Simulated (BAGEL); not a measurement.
# HF/6-31G(d) (density fitting with qzvpp-jkfit, spherical functions) run of C2H5FMg (SMILES C[CH2][Mg][F])

What is the vertical singlet–triplet gap of C2H5FMg at HF/6-31G* (density fitting with qzvpp-jkfit, spherical functions)? 

Program for the calculation: BAGEL 1.2.2.

## (1) The system as given

The species is C2H5FMg (9 atoms), meant as a singlet with charge 0. SMILES: `C[CH2][Mg][F]`. Geometry: relaxed at PBE0-D4/def2-TZVP.

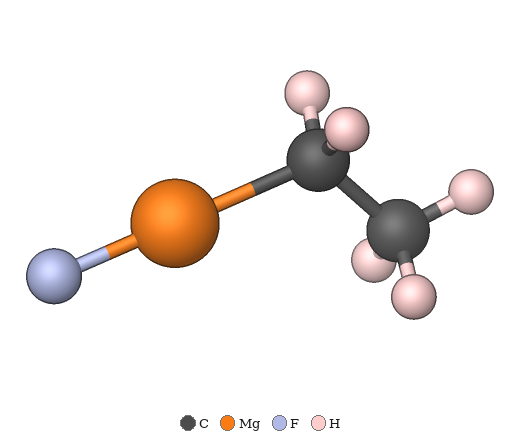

Viewed from a chosen angle; carbon dark grey, magnesium orange, fluorine light blue, hydrogen pink.

## (2) The energy at HF/6-31G(d) (density fitting with qzvpp-jkfit, spherical functions)

hf.json

```json
{ "bagel": [

{
  "title": "molecule",
  "basis": "6-31gs.json",
  "df_basis": "qzvpp-jkfit",
  "angstrom": true,
  "geometry": [
    { "atom": "C", "xyz": [      -0.415400,       1.101400,       0.035400 ] },
    { "atom": "C", "xyz": [      -0.064600,      -0.289600,       0.567000 ] },
    { "atom": "Mg", "xyz": [       0.850900,      -1.598900,      -0.776100 ] },
    { "atom": "F", "xyz": [       1.623900,      -2.707800,      -1.904400 ] },
    { "atom": "H", "xyz": [      -1.108000,       1.056700,      -0.810300 ] },
    { "atom": "H", "xyz": [      -0.891500,       1.728500,       0.798400 ] },
    { "atom": "H", "xyz": [       0.468500,       1.645300,      -0.310400 ] },
    { "atom": "H", "xyz": [       0.593700,      -0.199100,       1.439600 ] },
    { "atom": "H", "xyz": [      -0.969100,      -0.782700,       0.943500 ] }
  ]
},

{
  "title": "hf"
},

{
  "title": "print",
  "file": "orbitals.molden",
  "orbitals": true
}

]}
```

The basis set 6-31G* is read from a file made from the Basis Set Exchange's data (not shown).

On the command line:

```bash
BAGEL_NUM_THREADS=1 BAGEL hf.json > hf.out
```

The program printed:

```text
* using 1 threads per process

  ===============================================================
  ===============================================================

  *** Geometry ***

  { "atom" : "C", "xyz" : [     -0.784992,      2.081344,      0.066896 ] },
  { "atom" : "C", "xyz" : [     -0.122076,     -0.547265,      1.071475 ] },
  { "atom" : "Mg", "xyz" : [      1.607968,     -3.021483,     -1.466616 ] },
  { "atom" : "F", "xyz" : [      3.068726,     -5.117000,     -3.598794 ] },
  { "atom" : "H", "xyz" : [     -2.093817,      1.996874,     -1.531245 ] },
  { "atom" : "H", "xyz" : [     -1.684691,      3.266392,      1.508757 ] },
  { "atom" : "H", "xyz" : [      0.885337,      3.109166,     -0.586571 ] },
  { "atom" : "H", "xyz" : [      1.121930,     -0.376244,      2.720450 ] },
  { "atom" : "H", "xyz" : [     -1.831334,     -1.479089,      1.782957 ] },

  Number of auxiliary basis functions:      429

  Since a DF basis is specified, we compute 2- and 3-index integrals:
    o Being stored without compression. Storage requirement is 0.017 GB

  Number of basis functions:       70
  Number of electrons      :       38

    * METHOD: MOLECULE                             0.15

  *** RHF ***

  === Nuclear Repulsion ===
   128.3719551719

      * DIIS with orbital gradients will be used.

  === RHF iteration (6-31gs.json) ===
      0       -377.51336945          0.02288274           0.03
      1       -377.64984788          0.01454614           0.03
      2       -377.72323583          0.00164400           0.03
      3       -377.72462181          0.00054755           0.03
      4       -377.72475353          0.00010977           0.03
      5       -377.72476745          0.00003821           0.03
      6       -377.72476905          0.00001357           0.03
      7       -377.72476923          0.00000403           0.03
      8       -377.72476924          0.00000075           0.03
      9       -377.72476924          0.00000022           0.03
     10       -377.72476924          0.00000006           0.03
     11       -377.72476924          0.00000002           0.03
     12       -377.72476924          0.00000001           0.03
    * SCF iteration converged.

    * Permanent dipole moment:
           (    0.305917,    -0.393612,    -0.498482) a.u.

    * METHOD: HF                                   0.51

    * METHOD: PRINT                                0.01

  ===============================================================
```

It took 0.8 s on 1 thread of Arm Neoverse V2, shared host.

## (3) The triplet at the same level

calc.json

```json
{ "bagel": [

{
  "title": "molecule",
  "basis": "6-31gs.json",
  "df_basis": "qzvpp-jkfit",
  "angstrom": true,
  "geometry": [
    { "atom": "C", "xyz": [      -0.415400,       1.101400,       0.035400 ] },
    { "atom": "C", "xyz": [      -0.064600,      -0.289600,       0.567000 ] },
    { "atom": "Mg", "xyz": [       0.850900,      -1.598900,      -0.776100 ] },
    { "atom": "F", "xyz": [       1.623900,      -2.707800,      -1.904400 ] },
    { "atom": "H", "xyz": [      -1.108000,       1.056700,      -0.810300 ] },
    { "atom": "H", "xyz": [      -0.891500,       1.728500,       0.798400 ] },
    { "atom": "H", "xyz": [       0.468500,       1.645300,      -0.310400 ] },
    { "atom": "H", "xyz": [       0.593700,      -0.199100,       1.439600 ] },
    { "atom": "H", "xyz": [      -0.969100,      -0.782700,       0.943500 ] }
  ]
},

{ "title": "uhf", "nopen": 2 },

{ "title": "print", "file": "orbitals.molden", "orbitals": true }

]}
```

The basis set 6-31G* is read from a file made from the Basis Set Exchange's data (not shown).

On the command line:

```bash
BAGEL_NUM_THREADS=1 BAGEL calc.json > calc.out
```

The program printed:

```text
* using 1 threads per process

  ===============================================================
  ===============================================================

  *** Geometry ***

  { "atom" : "C", "xyz" : [     -0.784992,      2.081344,      0.066896 ] },
  { "atom" : "C", "xyz" : [     -0.122076,     -0.547265,      1.071475 ] },
  { "atom" : "Mg", "xyz" : [      1.607968,     -3.021483,     -1.466616 ] },
  { "atom" : "F", "xyz" : [      3.068726,     -5.117000,     -3.598794 ] },
  { "atom" : "H", "xyz" : [     -2.093817,      1.996874,     -1.531245 ] },
  { "atom" : "H", "xyz" : [     -1.684691,      3.266392,      1.508757 ] },
  { "atom" : "H", "xyz" : [      0.885337,      3.109166,     -0.586571 ] },
  { "atom" : "H", "xyz" : [      1.121930,     -0.376244,      2.720450 ] },
  { "atom" : "H", "xyz" : [     -1.831334,     -1.479089,      1.782957 ] },

  Number of auxiliary basis functions:      429

  Since a DF basis is specified, we compute 2- and 3-index integrals:
    o Being stored without compression. Storage requirement is 0.017 GB

  Number of basis functions:       70
  Number of electrons      :       38

    * METHOD: MOLECULE                             0.15

  *** Open-shell HF ***

  === Nuclear Repulsion ===
   128.3719551719

      * DIIS with orbital gradients will be used.

  === UHF iteration (6-31gs.json) ===
      0       -377.36110608          0.04322619           0.07
      1       -377.49753995          0.03066931           0.07
      2       -377.55063626          0.01985401           0.07
      3       -377.58815028          0.00194638           0.06
      4       -377.58964463          0.00068760           0.07
      5       -377.58985425          0.00027037           0.07
      6       -377.58990478          0.00009725           0.06
      7       -377.58991593          0.00004477           0.06
      8       -377.58991885          0.00001341           0.06
      9       -377.58991901          0.00000625           0.07
     10       -377.58991905          0.00000319           0.06
     11       -377.58991906          0.00000209           0.07
     12       -377.58991907          0.00000145           0.07
     13       -377.58991908          0.00000099           0.07
     14       -377.58991908          0.00000061           0.06
     15       -377.58991908          0.00000027           0.06
     16       -377.58991908          0.00000014           0.06
     17       -377.58991908          0.00000008           0.06
     18       -377.58991908          0.00000005           0.06
     19       -377.58991908          0.00000002           0.07
     20       -377.58991908          0.00000001           0.07
     21       -377.58991908          0.00000001           0.06
     22       -377.58991908          0.00000001           0.06
    * SCF iteration converged.

    * S^2 (UHF) is 2.0093

    * Permanent dipole moment:
           (    1.322631,    -2.055947,    -1.751396) a.u.

    * METHOD: UHF                                  1.60

    * METHOD: PRINT                                0.01

  ===============================================================
```

Run time: 1.9 s. Hardware: 1 thread of Arm Neoverse V2, shared host.

## (4) Results

At HF/6-31G* (density fitting with qzvpp-jkfit, spherical functions):

| quantity | value |
| --- | --- |
| singlet: total energy | -377.72477 Eh |
| singlet: dipole moment | 1.79 D |
| singlet: HOMO energy | -9.55 eV |
| singlet: LUMO energy | 1.53 eV |
| singlet: HOMO–LUMO gap | 11.09 eV |
| triplet: total energy | -377.58992 Eh |
| triplet: dipole moment | 7.64 D |
| triplet: ⟨S²⟩ | 2.009 |
| vertical energy of the triplet above the singlet | 3.669 eV |

What this shows: At this shape the triplet lies 3.67 eV (85 kcal/mol) above the singlet.
